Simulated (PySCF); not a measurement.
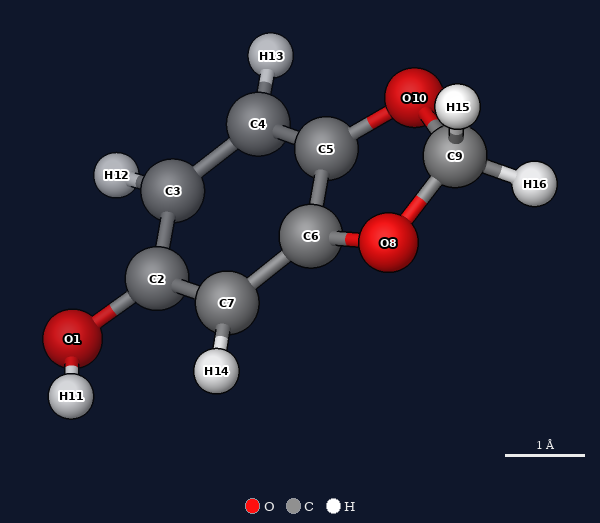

Figure 1. The structure (ball-and-stick view, seen at a tilt; atoms are numbered from 1 in the order of the input). Bond lengths as drawn: C–C 1.38 to 1.41 Å, C–H 1.09 to 1.11 Å, C–O 1.35 to 1.42 Å and H–O 0.96 Å.

# C₇H₆O₃: spin–spin coupling calculation

The run: spin–spin coupling calculation of C₇H₆O₃, SMILES Oc1ccc2c(c1)OCO2. Method and program: PBE0/pcJ-1 indirect spin-spin coupling, non-relativistic, gas phase (PySCF 2.14.0).

The geometry comes from this level: PBE0-D3(BJ)/def2-SVP. Figures and captions count atoms from 1; the log counts them from 0 in places.

### Log
```
coarse grid: 14584 points
cycle   1  E = -495.2349112858  dE =  2.161e+00  |g| = 8.596e-01  |ddm| = 4.007e+00
cycle   2  E = -495.1299257820  dE =  1.050e-01  |g| = 1.168e+00  |ddm| = 1.587e+00
cycle   3  E = -495.3602599044  dE = -2.303e-01  |g| = 1.323e-01  |ddm| = 1.014e+00
cycle   4  E = -495.3634358758  dE = -3.176e-03  |g| = 5.720e-02  |ddm| = 1.535e-01
cycle   5  E = -495.3641672437  dE = -7.314e-04  |g| = 1.576e-02  |ddm| = 5.983e-02
cycle   6  E = -495.3642155237  dE = -4.828e-05  |g| = 6.167e-03  |ddm| = 1.777e-02
cycle   7  E = -495.3642246261  dE = -9.102e-06  |g| = 1.588e-03  |ddm| = 6.739e-03
final grid: 144312 points
cycle   8  E = -495.4537176850  dE = -1.988e-04  |g| = 1.657e-02  |ddm| = 3.084e-02
cycle   9  E = -495.4536447623  dE =  7.292e-05  |g| = 2.567e-02  |ddm| = 2.675e-02
cycle  10  E = -495.4537624136  dE = -1.177e-04  |g| = 1.685e-03  |ddm| = 1.833e-02
cycle  11  E = -495.4537628518  dE = -4.382e-07  |g| = 1.028e-03  |ddm| = 2.430e-03
cycle  12  E = -495.4537631085  dE = -2.568e-07  |g| = 2.513e-04  |ddm| = 1.080e-03
cycle  13  E = -495.4537631231  dE = -1.461e-08  |g| = 3.817e-05  |ddm| = 2.348e-04
cycle  14  E = -495.4537631234  dE = -2.622e-10  |g| = 1.487e-05  |ddm| = 4.178e-05
```

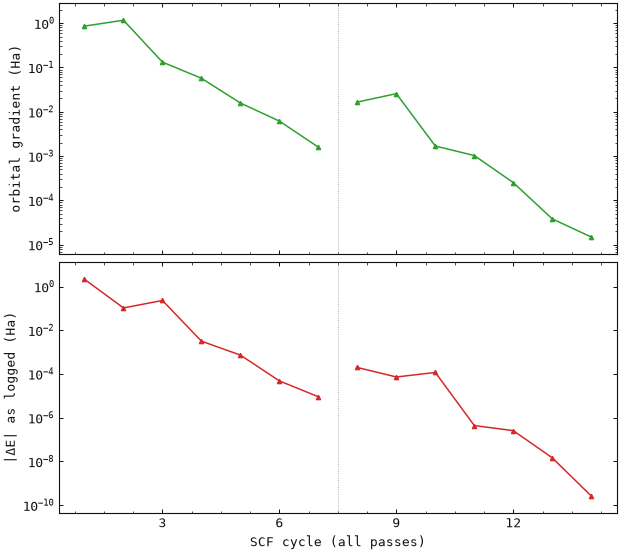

Figure 2. Convergence of the self-consistent field: orbital gradient and size of the energy change against the SCF cycle. The dotted line marks the change from a coarse to the final integration grid. The first 7 cycles use a coarse grid, the final grid takes over at cycle 8, and the field converges after 14 cycles in all.

```
converged SCF energy = -495.4537631234

Indirect spin-spin couplings (Hz)
  i      j    bonds     total        FC       PSO       DSO        SD
  0 O   10 H    1    -75.030   -63.430   -11.250    -0.349         -
  0 O   11 H    3     -2.347    -2.527     0.236    -0.056         -
  0 O   12 H    4     -1.085    -1.098    -0.161     0.174         -
  0 O   13 H    3     -1.159    -1.431     0.229     0.042         -
  1 C   10 H    2     -3.764    -2.945    -0.323    -0.496         -
  1 C   11 H    2     -4.234    -3.032    -1.069    -0.134         -
  1 C   12 H    3     10.385    10.470     0.294    -0.379         -
  1 C   13 H    2     -3.102    -2.079    -0.870    -0.154         -
  2 C   10 H    3      9.784     9.985     0.537    -0.738         -
  2 C   11 H    1    162.736   161.367     0.390     0.978         -
  2 C   12 H    2     -0.456     0.585    -0.772    -0.269         -
  2 C   13 H    3      4.936     4.992     0.407    -0.463         -
  3 C   10 H    4      1.790     1.853     0.374    -0.438         -
  3 C   11 H    2      0.164     1.222    -0.804    -0.254         -
  3 C   12 H    1    162.634   161.424     0.258     0.951         -
  3 C   13 H    4     -1.287    -1.233     0.348    -0.402         -
  4 C   10 H    5     -0.337    -0.277     0.195    -0.255         -
  4 C   11 H    3     11.742    11.806     0.285    -0.349         -
  4 C   12 H    2     -4.517    -3.460    -0.956    -0.101         -
  4 C   13 H    3      6.454     6.496     0.333    -0.375         -
  4 C   14 H    3      1.348     1.501     0.203    -0.356         -
  4 C   15 H    3      1.286     1.438     0.201    -0.353         -
  5 C   11 H    4     -1.625    -1.608     0.295    -0.312         -
  5 C   12 H    3      8.303     8.341     0.346    -0.385         -
  5 C   13 H    2     -5.424    -4.358    -0.999    -0.067         -
  5 C   14 H    3      1.210     1.374     0.190    -0.354         -
  5 C   15 H    3      1.184     1.348     0.190    -0.354         -
  6 C   10 H    3      2.924     3.439    -0.775     0.259         -
  6 C   11 H    3      6.592     6.647     0.403    -0.458         -
  6 C   12 H    4     -1.771    -1.679     0.304    -0.396         -
  6 C   13 H    1    156.811   155.153     0.591     1.067         -
  7 O   11 H    5      0.297     0.256    -0.150     0.191         -
  7 O   12 H    4     -0.317    -0.209    -0.327     0.219         -
  7 O   13 H    3     -0.346    -0.482     0.187    -0.052         -
  7 O   14 H    2     -8.803    -8.657    -0.193     0.047         -
  7 O   15 H    2     -8.847    -8.702    -0.192     0.047         -
  8 C   11 H    5      0.182     0.200     0.300    -0.318         -
  8 C   14 H    1    167.245   166.828    -0.707     1.124         -
  8 C   15 H    1    167.276   166.860    -0.707     1.124         -
  9 O   11 H    4     -1.383    -1.441    -0.107     0.165         -
  9 O   12 H    3     -0.005    -0.116     0.146    -0.035         -
  9 O   13 H    4     -0.209    -0.128    -0.294     0.213         -
  9 O   14 H    2     -9.015    -8.870    -0.201     0.056         -
  9 O   15 H    2     -8.916    -8.770    -0.203     0.057         -
 10 H   12 H    5      0.343     0.464     1.580    -1.701         -
 11 H   12 H    3      9.185     9.378     0.106    -0.298         -
 11 H   13 H    4      2.172     2.295     1.750    -1.873         -
 11 H   14 H    6     -0.182    -0.094     1.007    -1.096         -
 11 H   15 H    6     -0.184    -0.095     1.005    -1.094         -
 12 H   13 H    5      0.414     0.541     1.646    -1.773         -
 12 H   14 H    5     -0.214    -0.128     1.019    -1.105         -
 12 H   15 H    5     -0.219    -0.133     1.012    -1.097         -
 13 H   14 H    5     -0.176    -0.093     0.967    -1.050         -
 13 H   15 H    5     -0.173    -0.090     0.972    -1.054         -
 14 H   15 H    2     -0.276    -0.333     2.093    -2.036         -
```

This output came from the following input.

### Input
```
{"job": {"kind": "j", "xc": "PBE0", "basis": "pcJ-1"}, "charge": 0, "multiplicity": 1}
O     -3.022749    -1.086064     0.238233
C     -1.812270    -0.494771     0.106678
C     -1.785331     0.867392    -0.199260
C     -0.570192     1.552611    -0.348626
C      0.594369     0.832595    -0.182869
C      0.565122    -0.525269     0.117320
C     -0.616832    -1.222223     0.271420
O      1.833675    -0.992862     0.221468
C      2.692433     0.110541    -0.018762
O      1.892382     1.246550    -0.267182
H     -2.901568    -2.017174     0.448155
H     -2.736201     1.388061    -0.318889
H     -0.546209     2.616706    -0.586464
H     -0.616545    -2.288001     0.509411
H      3.325769     0.283838     0.870318
H      3.327587    -0.103099    -0.897712
```

The first line tells a small driver script what to run in PySCF; the rest is the geometry in Å.

### Key numbers

```csv
quantity,value
outcome,converged
total energy,−495.453763 hartree
HOMO,−5.70 eV
LUMO,−0.18 eV
dipole moment,1.66 D
hardware,"8 threads of Intel Xeon @ 2.50GHz (Skylake/Cascade Lake), 32 GiB of memory available, shared host"
wall time,74 s (CPU time 4.1 min)
peak memory,1.6 GiB
```
